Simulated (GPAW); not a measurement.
**Property calculation, with input and output: CH$_{4}$FSn**

CH$_{4}$FSn, multiplicity 2, SMILES [CH3][SnH][F], computed with PBE/plane waves, UKS, scalar-relativistic datasets (GPAW 26.7.0).

The geometry comes from this level: GFN2-xTB.

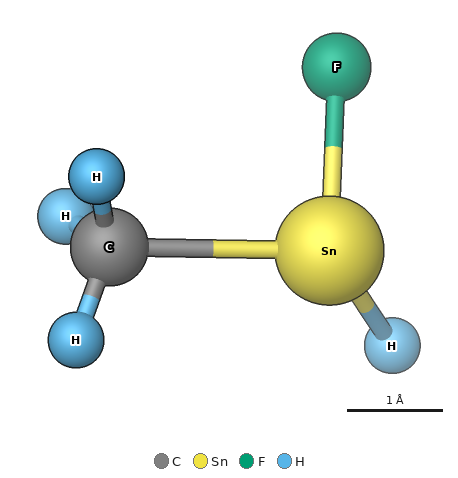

**Figure 1.** The structure (ball-and-stick view, seen at a tilt). Sticks mark near contacts. Bond lengths as drawn: C–H 1.08 to 1.09 Å, C–Sn 2.36 Å, F–Sn 2.06 Å and H–Sn 2.01 Å.

Input (run.py)
```python
import numpy as np
from ase import Atoms
from ase.units import Bohr, Debye
from gpaw import GPAW, PW

positions_bohr = np.array(
              [[ -1.255874,   1.258463,  -1.058908],
               [  0.813584,  -0.815171,   2.306543],
               [  4.370502,  -0.474132,   0.781912],
               [ -0.560625,   3.190028,  -1.037668],
               [ -3.290467,   1.172783,  -0.831517],
               [ -0.636063,   0.270288,  -2.744128],
               [  0.558943,  -4.602239,   2.583785]])
atoms = Atoms(['C', 'Sn', 'F', 'H', 'H', 'H', 'H'], positions=positions_bohr * Bohr)
atoms.center(vacuum=4.5)
atoms.set_initial_magnetic_moments([0.333333, 0.333333, 0.333333, 0.0, 0.0, 0.0, 0.0])

dft = GPAW(mode=PW(450),
           xc='PBE',
           occupations={'name': 'fermi-dirac', 'width': 0.02, 'fixmagmom': True},
           maxiter=100,
           symmetry='off',
           txt='-')
atoms.calc = dft

energy = atoms.get_potential_energy()
print(f'Energy                  {energy:.5f} eV')
forces = atoms.get_forces()
print('Forces (eV/Ang)')
for symbol, f in zip(atoms.symbols, forces):
    print(f'{symbol:2} {f[0]:9.4f} {f[1]:9.4f} {f[2]:9.4f}')
dipole = atoms.get_dipole_moment() / Debye
print(f'Dipole                  {np.linalg.norm(dipole):.3f} D')
```

Command:
```bash
python run.py > run.log
```

What the program printed
```
__  _  _
 | _ |_)|_||  |
 |__||  | ||/\| - 26.7.0

units:  Angstrom and eV
cores:  1
OpenMP: False

Versions:
  Python: 3.12.14
  ASE:    3.29.0
  Numpy:  2.5.5
  Scipy:  1.18.1
  Libxc:  7.0.0

        _gpaw.cpython-312-x86_64-linux-gnu.so

Input parameters:
  mode=PW(ecut=450.00000000000006),
  maxiter=100,
  occupations=Occupations(name='fermi-dirac', width=0.02, fixmagmom=True),
  symmetry=Symmetry(point_group=False, time_reversal=False),
  xc=XC(name='PBE')

Diagonalizing LCAO Hamiltonian
Converting LCAO to pw mode
         .-------------------------------.
        /|                               |
       / |                               |
      /  |                               |
     /   |                               |
    /    |                               |
   /     |                               |
  /      |                               |
 *       |                               |
 |       |                               |
 |       |           Sn                  |
 |       |       H  HH    F              |
 |       |         C                     |
 |       |          H                    |
 |       |                               |
 |       .-------------------------------.
 |      /                               /
 |     /                               /
 |    /                               /
 |   /                               /
 |  /                               /
 | /                               /
 |/                               /
 *-------------------------------*

Atoms  # Å, Bohr magnetons
|   | symbol |        x |        y |        z |    initial magnetic moments |
|---|--------|----------|----------|----------|-----------------------------|
| 0 |      C | 5.576660 | 7.601350 | 5.391780 | ( 0.0000,  0.0000,  0.3333) |
| 1 |     Sn | 6.671770 | 6.504030 | 7.172700 | ( 0.0000,  0.0000,  0.3333) |
| 2 |      F | 8.554010 | 6.684500 | 6.365900 | ( 0.0000,  0.0000,  0.3333) |
| 3 |      H | 5.944570 | 8.623490 | 5.403020 | ( 0.0000,  0.0000,  0.0000) |
| 4 |      H | 4.500000 | 7.556010 | 5.512110 | ( 0.0000,  0.0000,  0.0000) |
| 5 |      H | 5.904650 | 7.078430 | 4.500000 | ( 0.0000,  0.0000,  0.0000) |
| 6 |      H | 6.537020 | 4.500000 | 7.319410 | ( 0.0000,  0.0000,  0.0000) |

Unit cell  # Å
| periodic |         x |         y |         z |   lengths |    angles |
|----------|-----------|-----------|-----------|-----------|-----------|
|       no | 13.054010 |  0.000000 |  0.000000 | 13.054010 | 90.000000 |
|       no |  0.000000 | 13.123490 |  0.000000 | 13.123490 | 90.000000 |
|       no |  0.000000 |  0.000000 | 11.819410 | 11.819410 | 90.000000 |

Number of symmetries: 1
Symmetry operations  # r_c * U_cc + t_c -> r_c
|   | kind |            matrix            |
|---|------|------------------------------|
| 0 |  E   |  1, 0, 0,  0, 1, 0,  0, 0, 1 |

BZ-sampling:
  Number of BZ points: 1
  Number of IBZ points: 1

  Monkhorst-Pack size: [1, 1, 1]
  Monkhorst-Pack shift: [0, 0, 0]

K-points  # in reciprocal-cell coordinates
|   |                                coordinates |     weight |
|---|--------------------------------------------|------------|
| 0 | (  0.00000000,   0.00000000,   0.00000000) | 1.00000000 |

Plane wave coefficients: 21963
Cutoff: 450.00000000000006 eV

Spin-components: 2 (collinear spins)
Bands:           21
Projectors:      28
Spin-degeneracy: 1
Datatype:        float64

  Storage: CPU
  Wave functions: 14_759_136 bytes (14_759_136 per core)
  Projectors: 12_299_280 bytes (12_299_280 per core)

Parallelization:
  kpt:    1
  domain: 1
  band:   1

Density:
  Valence electrons: 29.0
  Components: 2
  Grid points: [64 70 60]
  Charge: 0.0  # |e|

Potential:
  Grid points: [64 70 60]

species:
  C:
    name:    Carbon
    Z:       6.0
    valence: 4
    core:    2
    charge:  0.0  # [|e|]
    file:    C.PBE.gz
    compensation charges:
      type: gauss
      rc: 0.20  # [Å]
      lmax: 2
    cutoffs:
      filter: 1.14  # [Å]
      core: 1.14  # [Å]
    projectors
    | kind |    occ | energy [eV] | rcut [Å] |
    |------|--------|-------------|----------|
    |   2s |  2.000 |     -13.751 |    0.635 |
    |   2p |  2.000 |      -5.284 |    0.635 |
    |    s |        |      13.461 |    0.635 |
    |    p |        |      21.927 |    0.635 |
    |    d |        |       0.000 |    0.635 |

    Using partial waves for C as LCAO basis

  Sn:
    name:    Tin
    Z:       50.0
    valence: 14
    core:    36
    charge:  0.0  # [|e|]
    file:    Sn.PBE.gz
    compensation charges:
      type: gauss
      rc: 0.38  # [Å]
      lmax: 2
    cutoffs:
      filter: 2.23  # [Å]
      core: 2.35  # [Å]
    projectors
    | kind |    occ | energy [eV] | rcut [Å] |
    |------|--------|-------------|----------|
    |   5s |  2.000 |     -10.538 |    1.201 |
    |   5p |  2.000 |      -3.696 |    1.270 |
    |   4d | 10.000 |     -25.845 |    1.185 |
    |    s |        |      16.674 |    1.201 |
    |    p |        |      23.515 |    1.270 |
    |    d |        |       1.367 |    1.185 |

    Using partial waves for Sn as LCAO basis

  F:
    name:    Fluorine
    Z:       9.0
    valence: 7
    core:    2
    charge:  0.0  # [|e|]
    file:    F.PBE.gz
    compensation charges:
      type: gauss
      rc: 0.20  # [Å]
      lmax: 2
    cutoffs:
      filter: 1.14  # [Å]
      core: 0.74  # [Å]
    projectors
    | kind |    occ | energy [eV] | rcut [Å] |
    |------|--------|-------------|----------|
    |   2s |  2.000 |     -29.898 |    0.635 |
    |   2p |  5.000 |     -11.110 |    0.635 |
    |    s |        |      -2.687 |    0.635 |
    |    p |        |      16.102 |    0.635 |
    |    d |        |       0.000 |    0.635 |

    Using partial waves for F as LCAO basis

  H:
    name:    Hydrogen
    Z:       1.0
    valence: 1
    core:    0
    charge:  0.0  # [|e|]
    file:    H.PBE.gz
    compensation charges:
      type: gauss
      rc: 0.15  # [Å]
      lmax: 2
    cutoffs:
      filter: 0.85  # [Å]
      core: 0.53  # [Å]
    projectors
    | kind |    occ | energy [eV] | rcut [Å] |
    |------|--------|-------------|----------|
    |   1s |  1.000 |      -6.494 |    0.476 |
    |    s |        |      20.717 |    0.476 |
    |    p |        |       0.000 |    0.476 |

    Using partial waves for H as LCAO basis

Reference energy: -171802.362857  # eV

eigensolver:
  PPCG
  Converge bands: occupied
  niter=2

density mixing:
  MSR1-Mixer
  Pratt-step length: 0.05
  Maximum mixing coefficient: 0.75
  Old densities: 10
  SVD Regularization: 0.005
  Good broyden scale: 1.0
  Trust region scale: 1.0
  Backstep threshold: 4.0
  History deletion threshold: 6.0
  Fourier metric: weight=20.0, sigma=0.015

occupation numbers:
  Fixed magnetic moment: 1.000
  Fermi-Dirac:
    width: 0.0200  # eV

poisson solver:
  ecut: 3600.0000000000005  # eV

xc functional:
  name: PBE with 2 nearest neighbor stencil

Initialization done in: 3.799 s

convergence criteria:
- Maximum [total energy] change in last 3 cyles: 0.0005 eV / valence electron
- Maximum integral of absolute [dens]ity change: 0.0001 electrons / valence electron
- Maximum integral of absolute [eigenst]ate change: 4e-08 eV^2 / valence electron
maximum number of iterations: 100

SCF iterations
|iter     |     time |      energy | eigst |  dens |  magmom |
|---------|----------|-------------|-------|-------|---------|
|iter:   1| 00:00:05 |  -33.546176 | +0.28 |       |  +0.9939|
|iter:   2| 00:00:08 |  -32.523336 | -1.24 | -0.70 |  +0.9942|
|iter:   3| 00:00:11 |  -29.537955 | -0.53 | -0.74 |  +0.9973|
|iter:   4| 00:00:15 |  -29.497650 | -1.82 | -1.22 |  +0.9986|
|iter:   5| 00:00:18 |  -29.485247 | -2.29 | -1.50 |  +0.9995|
|iter:   6| 00:00:20 |  -29.482637 | -2.85 | -1.92 |  +0.9998|
|iter:   7| 00:00:23 |  -29.483518c| -3.94 | -2.29 |  +0.9999|
|iter:   8| 00:00:26 |  -29.483944c| -4.37 | -2.57 |  +1.0000|
|iter:   9| 00:00:28 |  -29.484008c| -5.04 | -3.08 |  +1.0000|
|iter:  10| 00:00:31 |  -29.484017c| -5.96 | -3.56 |  +1.0000|
|iter:  11| 00:00:34 |  -29.484018c| -6.58 | -3.99 |  +1.0000|
|iter:  12| 00:00:37 |  -29.484018c| -7.50c| -4.47c|  +1.0000|

Converged in 12 steps
SCF loop duration: 33.389 s (2.782 s/step)
Energy contributions relative to reference atoms: (reference = -171802.362857)

Energy contributions:
  Kinetic:          21.366630
  Coulomb:         -25.727743
  Zero:              0.210583
  External:          0.000000
  Xc:              -25.333488
  Entropy:          -0.000000
  Spinorbit:         0.000000
  ----------------------------
  Free energy:     -29.484018
  Extrapolated:    -29.484018

dipole moment: (-0.682028, 0.156706, 0.154583)  # |e|*Ang

Total magnetic moment: (0.000000, 0.000000, 0.999999)

Local magnetic moments
|        x |        y |         z |
|----------|----------|-----------|
| 0.000000 | 0.000000 |  0.073695 |  # C    0
| 0.000000 | 0.000000 |  0.193461 |  # Sn   1
| 0.000000 | 0.000000 |  0.037831 |  # F    2
| 0.000000 | 0.000000 | -0.001850 |  # H    3
| 0.000000 | 0.000000 | -0.000559 |  # H    4
| 0.000000 | 0.000000 |  0.004047 |  # H    5
| 0.000000 | 0.000000 |  0.057586 |  # H    6

Fermi levels: -5.066, -4.707
Eigenvalues  # (at kpt = [0.000, 0.000, 0.000])
| band index |      eig [eV] | occ [0-1] |      eig [eV] | occ [0-1] |
|------------|---------------|-----------|---------------|-----------|
|          0 |       -27.300 |     1.000 |       -27.228 |     1.000 |
|        ... |               |           |               |           |
|          7 |       -11.632 |     1.000 |       -11.322 |     1.000 |
|          8 |       -10.103 |     1.000 |       -10.033 |     1.000 |
|          9 |       -10.072 |     1.000 |        -9.985 |     1.000 |
|         10 |        -8.473 |     1.000 |        -8.266 |     1.000 |
|         11 |        -8.087 |     1.000 |        -7.978 |     1.000 |
|         12 |        -7.982 |     1.000 |        -7.849 |     1.000 |
|         13 |        -7.080 |     1.000 |        -6.672 |     1.000 |
|         14 |        -5.357 |     1.000 |        -4.417 |     0.000 |
|         15 |        -1.628 |     0.000 |        -1.310 |     0.000 |
|         16 |        -1.320 |     0.000 |        -0.960 |     0.000 |
|         17 |        -0.678 |     0.000 |        -0.469 |     0.000 |
|         18 |        -0.031 |     0.000 |         0.256 |     0.000 |
|         19 |         0.595 |     0.000 |         0.665 |     0.000 |
|         20 |         0.650 |     0.000 |         0.732 |     0.000 |

Gap: 0.940 eV
Transition (v -> c):
  (s=0, k=0, n=14, [0.00, 0.00, 0.00]) -> (s=1, k=0, n=14, [0.00, 0.00, 0.00])
No difference between direct/indirect transitions
vacuum-level: 0.272  # V
Energy                  -29.48402 eV

Forces  # eV/Ang
|        x |        y |        z |
|----------|----------|----------|
|  0.49354 | -0.55168 |  0.92407 |  # C    0
|  0.68778 | -0.72632 | -1.29660 |  # Sn   1
| -1.20345 | -0.13134 |  0.55754 |  # F    2
|  0.13369 |  0.26230 |  0.09128 |  # H    3
| -0.35628 | -0.05204 |  0.15122 |  # H    4
|  0.18818 | -0.27099 | -0.28234 |  # H    5
|  0.04283 |  1.48529 | -0.17609 |  # H    6

Force computation time: 0.909  # s
Forces (eV/Ang)
C     0.4935   -0.5517    0.9241
Sn    0.6878   -0.7263   -1.2966
F    -1.2035   -0.1313    0.5575
H     0.1337    0.2623    0.0913
H    -0.3563   -0.0520    0.1512
H     0.1882   -0.2710   -0.2823
H     0.0428    1.4853   -0.1761
Dipole                  3.442 D
```

Key numbers

| quantity | value |
| --- | --- |
| outcome | converged |
| energy relative to the program's reference atoms | −29.4840 eV |
| largest force | 1.638 eV/Å |
| dipole moment | 3.44 D |
| hardware | 1 thread of Intel Xeon (Sapphire Rapids), 32 GiB of memory available, shared host |
| wall time | 40 s |
| peak memory | 0.88 GiB |
